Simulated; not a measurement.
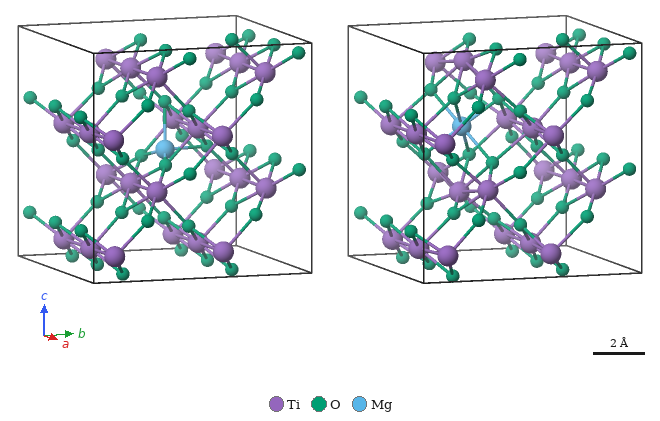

Two geometries of a defect cell of composition Ti₂₄O₄₈Mg (cell charge −1), drawn at one scale. One is the start of a relaxation, the other its converged end. The picture is a ball-and-stick view of the cell of the calculation, reduced to other axes (origin shifted), seen slightly off an axis. Lengths and directions refer to the drawn axes.

Theory: DFT, PBEsol, PAW, plane waves. Settings: plane-wave cutoff 420 eV; k-point mesh 1 × 1 × 1; mesh shifted by (0.25, 0.25, 0.25); collinear spin; atoms relaxed in a fixed cell; force threshold 0.03 eV/Å; at most 80 steps.

### Which one is relaxed?

The right one is the relaxed one. The atoms of the start lie slightly off their symmetric places, so part of the fall in energy undoes that. The Mg atom moves most: 1.62 Å along [−1 −3 2]. Largest moves by element: Mg 1.62 Å, Ti 0.36 Å, O 0.23 Å. The cell doesn't change. Among the contacts that change: Mg–O 3.643 → 2.067 Å, Mg–O 1.920 → 3.319 Å, Mg–O 3.444 → 2.063 Å, Mg–Ti 4.156 → 2.866 Å. New bonds form, among them: Mg–O (2.70 → 1.88 Å), Mg–O (3.44 → 2.06 Å), Mg–O (3.64 → 2.07 Å). Bonds break, among them: Mg–O (1.92 → 3.32 Å). Bond angles that change, for instance: O–Mg–O 133.4° → 82.5°, Ti–O–Mg 129.6° → 80.6°, Ti–O–Mg 168.4° → 132.0°. After 15 geometry steps the energy has fallen by 19.366 eV per cell of the calculation. The largest force component goes from 41 to 0.014 eV/Å. The program noted that the starting moments weren't kept.

Limits of the set-up: the cell is charged, on a uniform background, and energies carry no finite-size correction.

Cost: the PBEsol relaxation behind this (73 atoms in its input) took 30 s of wall time on one NVIDIA GB200 GPU, with 8 threads of Arm Neoverse V2. Launch command: `dft run in.yaml --threads 8 --pin off --max-ram 118750MiB --runs-dir r --events-out ev --progress --plain --backend cuda --devices 0, --max-vram 170GiB`. The host was shared, so the time is rough. The program was a development build.
